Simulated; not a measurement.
# Cs3B2H9: from a guess to a relaxed structure, part 3 of 4

Aim: relax a trial structure of Cs3B2H9 and see where it ends.

DFT PBE, scalar-relativistic, plane waves, PAW. The steps go on from the part before.

## (4) Coarse relaxation, continued

The end of the coarse run is made exact in the group found at a tolerance of 0.06 Å and reduced to its primitive cell.

Input file input.yaml:

```yaml
crystal:
  lattice:
    - [2.9328821224, 1.6933002829, 8.0262776922]
    - [-2.9328821224, 1.6933002829, 8.0262776922]
    - [0.0, -3.3866005657, 8.0262776922]
  atoms:
    - { symbol: Cs, position: [0.0, 0.0, 0.0] }
    - { symbol: Cs, position: [0.7559804909, 0.7559804909, 0.7559804909] }
    - { symbol: Cs, position: [0.2440195091, 0.2440195091, 0.2440195091] }
    - { symbol: B, position: [0.3980865042, 0.3980865042, 0.3980865042] }
    - { symbol: B, position: [0.6019134958, 0.6019134958, 0.6019134958] }
    - { symbol: H, position: [0.5, 0.0, 0.5] }
    - { symbol: H, position: [0.5, 0.5, 0.0] }
    - { symbol: H, position: [0.0, 0.5, 0.5] }
    - { symbol: H, position: [0.2978136653, 0.6434427254, 0.2978136653] }
    - { symbol: H, position: [0.2978136653, 0.2978136653, 0.6434427254] }
    - { symbol: H, position: [0.6434427254, 0.2978136653, 0.2978136653] }
    - { symbol: H, position: [0.7021863347, 0.3565572746, 0.7021863347] }
    - { symbol: H, position: [0.7021863347, 0.7021863347, 0.3565572746] }
    - { symbol: H, position: [0.3565572746, 0.7021863347, 0.7021863347] }
basis:
  ecutwfc: 420
kpoints:
  mp_grid: { grid: [6, 6, 6] }
hamiltonian:
  xc: pbe
scf:
  occupations: { method: gaussian, width: 0.1 }
  lower_state_search: "off"
output:
  forces: true
  stress: true
  eigenvalues: true
relax:
  adjacent_minimum: "off"
  f_tol: 0.04
  max_steps: 70
  cell: { stress_tol: 0.4 }
```

Command:

```bash
> dft run input.yaml --threads 1 --pin off --max-ram 2560MiB --backend cpu --events-out ev --progress --plain --runs-dir out
```

The program printed, shortened:

```text
[...]
relax step   2: F+E_penalty+E_count = -17466.23655144 eV  Δ(F+E_penalty+E_count) = -3.780e-9 eV  max|allowed force component| = 1.268e-2 eV/Å  Δτ_max = 0.0000 Å  P = -0.037 GPa  Ω = 239.163 Å³  stress off target by 8.72e-2 GPa  SCF on the basis re-selected at this cell (its energy is not [...]
SCF converged after 3 iterations
Free energy (F): -17466.236551 eV
[...]
E sigma→0 (E₀):  -17466.236543 eV
[...]
    - { symbol: H, position: [0.0, 0.5, 0.5] }
    - { symbol: H, position: [0.2978136653, 0.6434427254, 0.2978136652999999] }
    - { symbol: H, position: [0.2978136653, 0.2978136653, 0.6434427254] }
    - { symbol: H, position: [0.6434427254, 0.2978136653, 0.2978136652999999] }
    - { symbol: H, position: [0.7021863346999999, 0.35655727459999986, 0.7021863347] }
    - { symbol: H, position: [0.7021863347, 0.7021863347, 0.3565572746] }
    - { symbol: H, position: [0.35655727459999986, 0.7021863346999999, 0.7021863347] }
```

Wall time 31 s (1 thread of Intel Xeon at 2.70GHz, shared host); peak memory 0.59 GiB.

## (5) Full relaxation

The end of the coarse run is made exact in the group found at a tolerance of 0.06 Å and reduced to its primitive cell.

Edit input.yaml of step 4 so:

```diff
@@ -27,4 +27,3 @@
 scf:
-  occupations: { method: gaussian, width: 0.1 }
-  lower_state_search: "off"
+  occupations: { method: gaussian, width: 0.02 }
 output:
@@ -35,4 +34,4 @@
   adjacent_minimum: "off"
-  f_tol: 0.04
-  max_steps: 70
-  cell: { stress_tol: 0.4 }
+  f_tol: 0.01
+  max_steps: 80
+  cell: { stress_tol: 0.05 }
```

Command:

```bash
> dft run input.yaml --threads 1 --pin off --max-ram 2560MiB --backend cpu --events-out ev --progress --plain --runs-dir out
```

The program printed:

```text
Warning: RAYON_NUM_THREADS=1 ignored (pool sized by the plan → 1); use --threads N
basis.fft_grid_basis auto: the FFT boxes are laid along the combinations [[1, 0, -1], [0, 1, -1], [0, 0, 1]] of the cell's own vectors, 5.866, 5.866 and 8.711 Å long. The dense box has 40×40×60 points. Along the cell's own vectors, as sized, it would have 60×60×60, 2.25 times as many. Of the 12 symmetry operations that the crystal satisfies within crystal.symmetry.tolerance (time reversal apart; of a slab, those that keep its plane) the dense box along the cell's own vectors carries 12, and the one as laid loses 8 of those. basis.fft_grid_basis: typed keeps the cell's own vectors: state it where this run's energies or levels are differenced outside the engine with another run's, or held beside a run that keeps those vectors.
[... 10 set-up lines as earlier in the session ...]
Crystal: 14 atoms, lattice volume = 239.163 Å³
Basis set: ecut = 420 eV, 4671 PW (Γ), FFT grids on a1−a3, a2−a3, a3, exchange–correlation on 80×80×120 points (8 copies of the dense FFT grid, shifted against one another)
Bands: 35, of which v1, the nominal top of the filled ones, is band 21 counted from 1 (20 counted from 0)
[... 1 set-up line as earlier in the session ...]
Space group: R-3m (ITA 166), of the structure as read, at distance tolerance 6.2e-5 Å
k-points: 32 of 216
[... 10 set-up lines as earlier in the session ...]
SCF iter   1: F=—  HF=-17466.243635 eV  |F-HF|=—  |Δ(HF+E_count)|=         —  Δρ=2.60e-3  dr2=5.36e-2  ethr=1.77e-3  ⟨swp⟩=8.4  Hψ=6676  notcnv=0  defer=56
preconditioner: auto → Resta (q_TF=auto, 2.042 Å⁻¹)  ε∞=2.8  [insulator: Δε(μ)=0.503 eV  Ē_g=10.800 eV  σ=0.020 eV  W_gap=1.00  n_scr=28 (ndim 8)  ℏωp=14.4 eV  f_vac=0.130  D(μ)=0.00/eV (n_scr^D=0)  ε∞_Penn≈2.8]
SCF iter   2: F=—  HF=-17466.234717 eV  |F-HF|=—  |Δ(HF+E_count)|=   8.92e-3  Δρ=9.55e-4  dr2=5.83e-3  ethr=1.28e-4  ⟨swp⟩=2.2  Hψ=1734  notcnv=0  defer=237
SCF iter   3: F=—  HF=-17466.235885 eV  |F-HF|=—  |Δ(HF+E_count)|=   1.17e-3  Δρ=4.14e-4  dr2=6.39e-4  ethr=1.39e-5  ⟨swp⟩=2.1  Hψ=1678  notcnv=0  defer=237
SCF iter   4: F=—  HF=-17466.236440 eV  |F-HF|=—  |Δ(HF+E_count)|=   5.55e-4  Δρ=7.99e-5  dr2=3.68e-5  ethr=1.52e-6  ⟨swp⟩=2.0  Hψ=1657  notcnv=0  defer=237
SCF iter   5: F=—  HF=-17466.236547 eV  |F-HF|=—  |Δ(HF+E_count)|=   1.07e-4  Δρ=3.68e-5  dr2=5.51e-6  ethr=8.76e-8  ⟨swp⟩=2.0  Hψ=1573  notcnv=0  defer=237
SCF iter   6: F=—  HF=-17466.236549 eV  |F-HF|=—  |Δ(HF+E_count)|=   2.10e-6  Δρ=1.26e-5  dr2=3.54e-7  ethr=1.31e-8  ⟨swp⟩=2.0  Hψ=1405  notcnv=0  defer=237
SCF iter   7: F=-17466.236550 eV  HF=-17466.236550 eV  |F-HF|=2.58e-8  |Δ(HF+E_count)|=   7.50e-7  Δρ=2.01e-6  dr2=1.14e-8  ethr=2.38e-10  ⟨swp⟩=13.0  Hψ=6776  notcnv=0
SCF 1 converged in 7 iterations: F = -17466.236550 eV  dr2 = 1.14e-8
relax step   1: F+E_penalty+E_count = -17466.23655002 eV  Δ(F+E_penalty+E_count) = +0.000e0 eV  max|allowed force component| = 1.268e-2 eV/Å  Δτ_max = 0.0000 Å  P = -0.037 GPa  Ω = 239.163 Å³  (7 SCF iters, dr2 threshold 1.00e-7 eV, accepted)
Crystal: 14 atoms, lattice volume = 238.664 Å³
[... 2 set-up lines as earlier in the session ...]
iter 1 solved again at ethr=1.08e-6 eV; its pass at ethr=3.10e-3 eV (dr2=4.55e-4 eV) is discarded
SCF iter   1: F=—  HF=-17466.236864 eV  |F-HF|=—  |Δ(HF+E_count)|=         —  Δρ=4.74e-4  dr2=4.37e-4  ethr=1.08e-6  ⟨swp⟩=2.5  Hψ=5343  notcnv=0
preconditioner: auto → Resta (q_TF=auto, 2.042 Å⁻¹)  ε∞=2.8  [insulator: Δε(μ)=0.399 eV  Ē_g=10.786 eV  σ=0.020 eV  W_gap=1.00  n_scr=28 (ndim 8)  ℏωp=14.4 eV  f_vac=0.139  D(μ)=0.00/eV (n_scr^D=0)  ε∞_Penn≈2.8]
SCF iter   2: F=—  HF=-17466.236775 eV  |F-HF|=—  |Δ(HF+E_count)|=   8.88e-5  Δρ=2.06e-4  dr2=6.98e-5  ethr=1.04e-6  ⟨swp⟩=2.0  Hψ=1248  notcnv=0
SCF iter   3: F=—  HF=-17466.236768 eV  |F-HF|=—  |Δ(HF+E_count)|=   7.52e-6  Δρ=4.04e-5  dr2=3.19e-6  ethr=1.66e-7  ⟨swp⟩=2.0  Hψ=1303  notcnv=0
SCF iter   4: F=—  HF=-17466.236828 eV  |F-HF|=—  |Δ(HF+E_count)|=   6.02e-5  Δρ=7.74e-6  dr2=2.60e-7  ethr=7.60e-9  ⟨swp⟩=2.7  Hψ=1683  notcnv=0
SCF iter   5: F=—  HF=-17466.236828 eV  |F-HF|=—  |Δ(HF+E_count)|=   9.41e-8  Δρ=2.26e-6  dr2=1.87e-8  ethr=6.18e-10  ⟨swp⟩=2.6  Hψ=1672  notcnv=0
SCF iter   6: F=-17466.236828 eV  HF=-17466.236828 eV  |F-HF|=1.70e-9  |Δ(HF+E_count)|=   7.95e-9  Δρ=7.32e-7  dr2=1.82e-9  ethr=4.38e-11  ⟨swp⟩=6.9  Hψ=4532  notcnv=0
SCF 2 converged in 6 iterations: F = -17466.236828 eV  dr2 = 1.82e-9
relax step   2: F+E_penalty+E_count = -17466.23682809 eV  Δ(F+E_penalty+E_count) = -2.781e-4 eV  max|allowed force component| = 2.376e-2 eV/Å  Δτ_max = 0.0081 Å  P = -0.028 GPa  Ω = 238.664 Å³  energy of the carried Pulay correction = +2.740e-4 eV  (6 SCF iters, dr2 threshold 1.84e-8 eV, accepted)
Crystal: 14 atoms, lattice volume = 238.915 Å³
Basis set: ecut = 420 eV, 4677 PW (Γ), FFT grids on a1−a3, a2−a3, a3, exchange–correlation on 80×80×120 points (8 copies of the dense FFT grid, shifted against one another)
iter 1 solved again at ethr=1.01e-6 eV; its pass at ethr=3.10e-3 eV (dr2=4.25e-4 eV) is discarded
SCF iter   1: F=—  HF=-17466.236970 eV  |F-HF|=—  |Δ(HF+E_count)|=         —  Δρ=4.81e-4  dr2=4.31e-4  ethr=1.01e-6  ⟨swp⟩=2.1  Hψ=5321  notcnv=0
preconditioner: auto → Resta (q_TF=auto, 2.042 Å⁻¹)  ε∞=2.8  [insulator: Δε(μ)=0.406 eV  Ē_g=10.788 eV  σ=0.020 eV  W_gap=1.00  n_scr=28 (ndim 8)  ℏωp=14.4 eV  f_vac=0.141  D(μ)=0.00/eV (n_scr^D=0)  ε∞_Penn≈2.8]
SCF iter   2: F=—  HF=-17466.236882 eV  |F-HF|=—  |Δ(HF+E_count)|=   8.79e-5  Δρ=2.12e-4  dr2=6.36e-5  ethr=1.01e-6  ⟨swp⟩=2.0  Hψ=1248  notcnv=0
SCF iter   3: F=—  HF=-17466.236880 eV  |F-HF|=—  |Δ(HF+E_count)|=   1.38e-6  Δρ=5.19e-5  dr2=4.65e-6  ethr=1.52e-7  ⟨swp⟩=2.2  Hψ=1338  notcnv=0
SCF iter   4: F=—  HF=-17466.236942 eV  |F-HF|=—  |Δ(HF+E_count)|=   6.14e-5  Δρ=1.07e-5  dr2=3.35e-7  ethr=1.11e-8  ⟨swp⟩=2.0  Hψ=1339  notcnv=0
SCF iter   5: F=-17466.236942 eV  HF=-17466.236942 eV  |F-HF|=7.85e-9  |Δ(HF+E_count)|=   6.61e-8  Δρ=1.86e-6  dr2=1.51e-8  ethr=8.40e-11  ⟨swp⟩=7.6  Hψ=5317  notcnv=0
SCF 3 converged in 5 iterations: F = -17466.236942 eV  dr2 = 1.51e-8
relax step   3: F+E_penalty+E_count = -17466.23694176 eV  Δ(F+E_penalty+E_count) = -1.137e-4 eV  max|allowed force component| = 3.311e-3 eV/Å  Δτ_max = 0.0066 Å  P = -0.014 GPa  Ω = 238.915 Å³  energy of the carried Pulay correction = +1.360e-4 eV  (5 SCF iters, dr2 threshold 3.53e-8 eV, accepted)
[... 11 lines left out ...]
relax step   4: F+E_penalty+E_count = -17466.23694126 eV  Δ(F+E_penalty+E_count) = +5.046e-7 eV  max|allowed force component| = 2.252e-3 eV/Å  Δτ_max = 0.0025 Å  P = -0.005 GPa  Ω = 238.996 Å³  energy of the carried Pulay correction = +9.135e-5 eV  (7 SCF iters, accepted)
[... 12 lines left out ...]
relax step   5: F+E_penalty+E_count = -17466.23685007 eV  Δ(F+E_penalty+E_count) = +9.119e-5 eV  max|allowed force component| = 3.916e-3 eV/Å  Δτ_max = 0.0086 Å  P = +0.015 GPa  Ω = 239.308 Å³  energy of the carried Pulay correction = -7.957e-5 eV  (8 SCF iters, accepted)
[... 11 lines left out ...]
relax step   6: F+E_penalty+E_count = -17466.23678682 eV  Δ(F+E_penalty+E_count) = +6.326e-5 eV  max|allowed force component| = 2.013e-3 eV/Å  Δτ_max = 0.0019 Å  P = +0.011 GPa  Ω = 239.447 Å³  energy of the carried Pulay correction = -1.554e-4 eV  (7 SCF iters, accepted)
[... 1 set-up line as earlier in the session ...]
iter 1 solved again at ethr=3.40e-7 eV; its pass at ethr=3.10e-3 eV (dr2=1.43e-4 eV) is discarded
SCF iter   1: F=—  HF=-17466.236731 eV  |F-HF|=—  |Δ(HF+E_count)|=         —  Δρ=3.62e-5  dr2=9.25e-8  ethr=3.40e-7  ⟨swp⟩=4.6  Hψ=10232  notcnv=0
eigensolver tolerance schedule: the retry pair's looser diagonalisation over-reported the residual by 1540.67 of it (diagonalisation noise at 0.20 of the residual, at the tolerance the schedule requests for it); recorded, not acted on — ethr = c·dr2/N_el stays at c = 1.0e-1
preconditioner: auto → Resta (q_TF=auto, 2.041 Å⁻¹)  ε∞=2.8  [insulator: Δε(μ)=0.408 eV  Ē_g=10.785 eV  σ=0.020 eV  W_gap=1.00  n_scr=28 (ndim 8)  ℏωp=14.4 eV  f_vac=0.144  D(μ)=0.00/eV (n_scr^D=0)  ε∞_Penn≈2.8]
SCF iter   2: F=—  HF=-17466.236950 eV  |F-HF|=—  |Δ(HF+E_count)|=   2.19e-4  Δρ=1.83e-5  dr2=2.41e-8  ethr=2.20e-10  ⟨swp⟩=2.9  Hψ=1899  notcnv=0
SCF iter   3: F=—  HF=-17466.237001 eV  |F-HF|=—  |Δ(HF+E_count)|=   5.11e-5  Δρ=7.41e-7  dr2=1.66e-9  ethr=5.75e-11  ⟨swp⟩=2.0  Hψ=1792  notcnv=0
SCF iter   4: F=-17466.237001 eV  HF=-17466.237001 eV  |F-HF|=1.69e-9  |Δ(HF+E_count)|=   2.13e-8  Δρ=1.92e-7  dr2=9.74e-11  ethr=1.00e-12  ⟨swp⟩=5.4  Hψ=5136  notcnv=0
SCF 7 converged in 4 iterations: F = -17466.237001 eV  dr2 = 9.74e-11
relax step   7: F+E_penalty+E_count = -17466.23700100 eV  Δ(F+E_penalty+E_count) = -2.142e-4 eV  max|allowed force component| = 2.025e-3 eV/Å  Δτ_max = 0.0000 Å  P = +0.012 GPa  Ω = 239.447 Å³  stress off target by 2.62e-2 GPa  SCF on the basis re-selected at this cell (its energy is not comparable with the rows above)  (4 SCF iters)
basis re-selected at this cell: Δ(F+E_penalty+E_count) = -2.142e-4 eV, ΔP = +0.001 GPa vs the last step (what re-selecting the basis moved, of the pressure what is left beyond the Pulay correction that the steps carried, after the strain that the cell walked since its last selection, with what the two solves' SCF thresholds leave and, on support functions, any second-order correction that the steps lacked; it is no measure of the basis error at this ecutwfc). This SCF's stress stands 2.62e-2 GPa from its target on what of the cell is left free (relax.cell.stress_tol is 5.00e-2 GPa) and its largest allowed force component is 2.03e-3 eV/Å (relax.f_tol is 1.00e-2 eV/Å): within both
SCF converged after 4 iterations
Free energy (F): -17466.237001 eV
Harris-Foulkes:  -17466.237001 eV  (|F-HF|=1.69e-9)
Internal energy: -17466.237001 eV  (E = F + TS)
E sigma→0 (E₀):  -17466.237001 eV
Fermi energy:    3.515393 eV
--- Per-component energies (eV) ---
  E_band       = -207.862166
  E_kinetic    = 644.804476
  E_local      = -1251.753715  (includes V_loc(G=0)·N_el)
  E_nonlocal   = 127.294236
  E_hartree    = 452.500837
  E_xc         = -668.081192
  E_vxc        = -560.137049  (∫ρ·V_xc dr)
  E_paw        = -15361.785276  (= ΣΔE_a)
  E_vpaw       = -73.060322  (= ΣTr[D̂ρ^β])
  E_aug_tail   = -0.011320  (compensation charges beyond the density's cutoff)
  E_ewald      = -1409.205048
  E_smearing   = -0.000000  (= −TS)
  E_closure    = -0.000000  (closes the sum)
  Σ components = -17466.237001   (vs F -17466.237001, Δ=0.00e0)
--- Forces (eV/Å), atoms counted from 1 ---
  atom   1  Cs     0.00000000     0.00000000    -0.00000000
  atom   2  Cs     0.00000000     0.00000000     0.00202517
  atom   3  Cs     0.00000000    -0.00000000    -0.00202517
  atom   4  B      0.00000000     0.00000000     0.00103733
  atom   5  B      0.00000000    -0.00000000    -0.00103733
  atom   6  H      0.00000000     0.00000000     0.00000000
  atom   7  H     -0.00000000    -0.00000000     0.00000000
  atom   8  H     -0.00000000     0.00000000     0.00000000
  atom   9  H      0.00049152    -0.00028378     0.00034115
  atom  10  H      0.00000000     0.00056756     0.00034115
  atom  11  H     -0.00049152    -0.00028378     0.00034115
  atom  12  H     -0.00049152     0.00028378    -0.00034115
  atom  13  H      0.00000000    -0.00056756    -0.00034115
  atom  14  H      0.00049152     0.00028378    -0.00034115
  max |Σ_I F_I| component: 8.67e-19 eV/Å
--- Stress (GPa, compression-positive) ---
        0.005375       0.000000       0.000000
        0.000000       0.005375       0.000000
        0.000000       0.000000       0.026157
  P = ⅓ Tr σ = 0.0123 GPa (0.123 kbar)
--- Band table (eV; the first three rows and the last of 32) ---
  k-point 0: bands = ["-18.1668", "-18.1265", "-17.6920", "-5.5503", "-5.5007", "-5.1673", "-5.1673", "-5.1626", "-5.1626", "-4.8739", "-4.7691", "-4.5356", "-4.5356", "-4.1974", "-0.9358", "-0.9358", "-0.4507", "-0.4507", "1.0272", "3.0508", "3.0508", "4.3614", "4.9672", "7.2193", "7.2800", "8.3333", "8.3333", "8.3377", "8.3377", "8.6562", "8.8639", "8.8639", "9.8730", "10.0237", "10.0237"]
  k-point 1: bands = ["-18.1597", "-18.1266", "-17.6965", "-5.7651", "-5.6661", "-5.2870", "-5.2839", "-5.1332", "-5.0807", "-4.7906", "-4.6762", "-4.4811", "-4.2692", "-4.1813", "-0.8341", "-0.8083", "-0.5659", "-0.4074", "1.1649", "2.7395", "3.1123", "4.7452", "5.2259", "6.9403", "7.3568", "7.8096", "7.9734", "8.2693", "8.3383", "8.4554", "8.9406", "9.0971", "9.9497", "10.0797", "10.1423"]
  k-point 2: bands = ["-18.1444", "-18.1276", "-17.7060", "-6.1056", "-5.8188", "-5.4148", "-5.3864", "-5.1625", "-5.0770", "-4.7051", "-4.4495", "-4.3950", "-4.1976", "-3.8911", "-0.7409", "-0.6034", "-0.5430", "-0.3385", "1.4783", "2.2580", "3.2419", "5.2762", "5.8310", "6.4043", "7.2945", "7.4358", "7.5998", "7.9231", "8.2634", "8.3199", "8.7899", "8.8104", "9.7179", "9.8744", "9.9099"]
  k-point 31: bands = ["-18.1570", "-18.1367", "-17.6917", "-5.5348", "-5.4926", "-5.1968", "-5.1968", "-5.1324", "-5.1324", "-5.0398", "-4.5995", "-4.5367", "-4.5367", "-4.2108", "-0.9384", "-0.9384", "-0.4344", "-0.4344", "1.0230", "3.0034", "3.0034", "3.7190", "6.0919", "6.3706", "7.8720", "8.1930", "8.1930", "8.2832", "8.2832", "9.2190", "9.3594", "9.3594", "9.7947", "9.7947", "9.8616"]
--- Relaxed structure (6 steps of the walk, 6 accepted, 1 SCFs on fresh bases) ---
  F+E_penalty+E_count = -17466.23700100 eV   max|allowed force component| = 2.025e-3 eV/Å   (the final SCF, on the basis selected at the relaxed cell)
  cell:  # Å, volume = 239.4466 Å³
    - [2.926408484371596, 1.6895627262275061, 8.071387829426547]
    - [-2.926408484371596, 1.6895627262275061, 8.071387829426547]
    - [-6.07924291282851e-34, -3.3791254524047303, 8.071387829437072]
  atoms:
    - { symbol: Cs, position: [2.329812271714862e-20, 9.435451197651955e-21, 1.1650369718253204e-20] }
    - { symbol: Cs, position: [0.7556609898111515, 0.7556609898111515, 0.7556609898111517] }
    - { symbol: Cs, position: [0.24433901018884835, 0.24433901018884835, 0.24433901018884843] }
    - { symbol: B, position: [0.39745049668681354, 0.39745049668681354, 0.39745049668681376] }
    - { symbol: B, position: [0.6025495033131864, 0.6025495033131864, 0.6025495033131866] }
    - { symbol: H, position: [0.5000000000000001, -5.551115123125783e-17, 0.5000000000000001] }
    - { symbol: H, position: [0.5, 0.5, 5.551115123125783e-17] }
    - { symbol: H, position: [-5.551115123125783e-17, 0.5000000000000001, 0.5000000000000001] }
    - { symbol: H, position: [0.29723206346139275, 0.6431091061790901, 0.2972320634613928] }
    - { symbol: H, position: [0.29723206346139286, 0.29723206346139286, 0.6431091061790903] }
    - { symbol: H, position: [0.6431091061790901, 0.29723206346139275, 0.2972320634613928] }
    - { symbol: H, position: [0.7027679365386073, 0.3568908938209098, 0.7027679365386074] }
    - { symbol: H, position: [0.7027679365386073, 0.7027679365386073, 0.35689089382090994] }
    - { symbol: H, position: [0.3568908938209098, 0.7027679365386073, 0.7027679365386074] }
```

Run time: 1.8 min. Hardware: 1 thread of Intel Xeon at 2.70GHz, shared host; peak memory 0.6 GiB.

Relaxation path:

| step | E - E(step 1) (eV/cell) | largest force component (eV/Å) | pressure (GPa) | volume (Å³) |
| --- | --- | --- | --- | --- |
| 1 | 0.0000 | 0.0127 | -0.04 | 239.16 |
| 2 | -0.0003 | 0.0238 | -0.03 | 238.66 |
| 3 | -0.0004 | 0.0033 | -0.01 | 238.92 |
| 4 | -0.0004 | 0.0023 | 0.00 | 239.00 |
| 5 | -0.0003 | 0.0039 | 0.02 | 239.31 |
| 6 | -0.0002 | 0.0020 | 0.01 | 239.45 |
| 7 | -0.0005 | 0.0020 | 0.01 | 239.45 |

Step 1 is the start. Step 7 repeats the geometry before it on a plane-wave basis chosen anew for that cell, so its energy need not be comparable with the rows above.

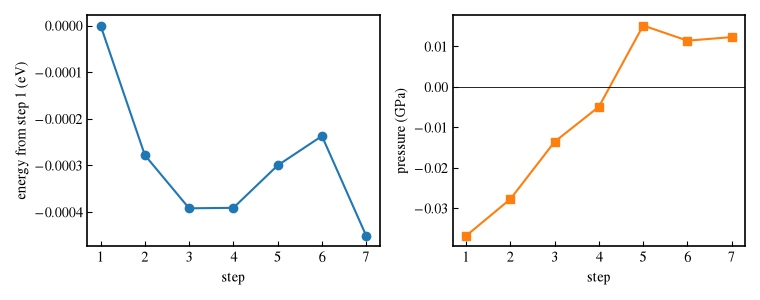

Energy and pressure along the relaxation.

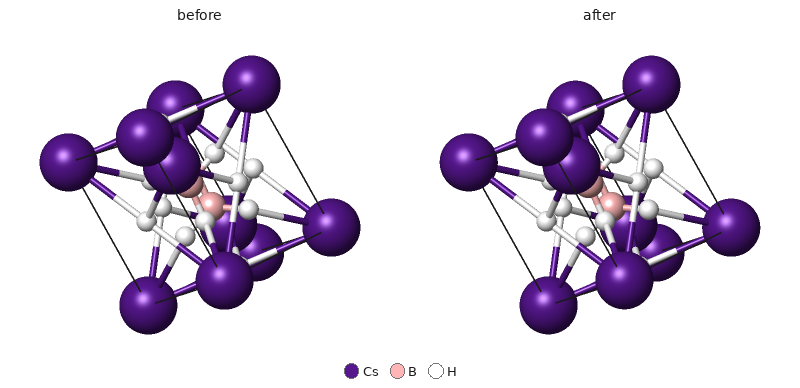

Before and after, at one scale.

|  | before | after | change |
| --- | --- | --- | --- |
| a (Å) | 8.711 | 8.750 | +0.4 % |
| b (Å) | 8.711 | 8.750 | +0.4 % |
| c (Å) | 8.711 | 8.750 | +0.4 % |
| α (°) | 39.35 | 39.08 | -0.7 % |
| β (°) | 39.35 | 39.08 | -0.7 % |
| γ (°) | 39.35 | 39.08 | -0.7 % |
| volume (Å³/atom) | 17.08 | 17.10 | +0.1 % |
| shortest distance (Å) | 1.225 | 1.224 | 0.0 % |
| space group (0.01 Å) | R-3m | R-3m | same |

Forces and stress were held to the start's 12 operations: a distortion of lower symmetry was not tested.

(Part 3 of 4 ends here.)
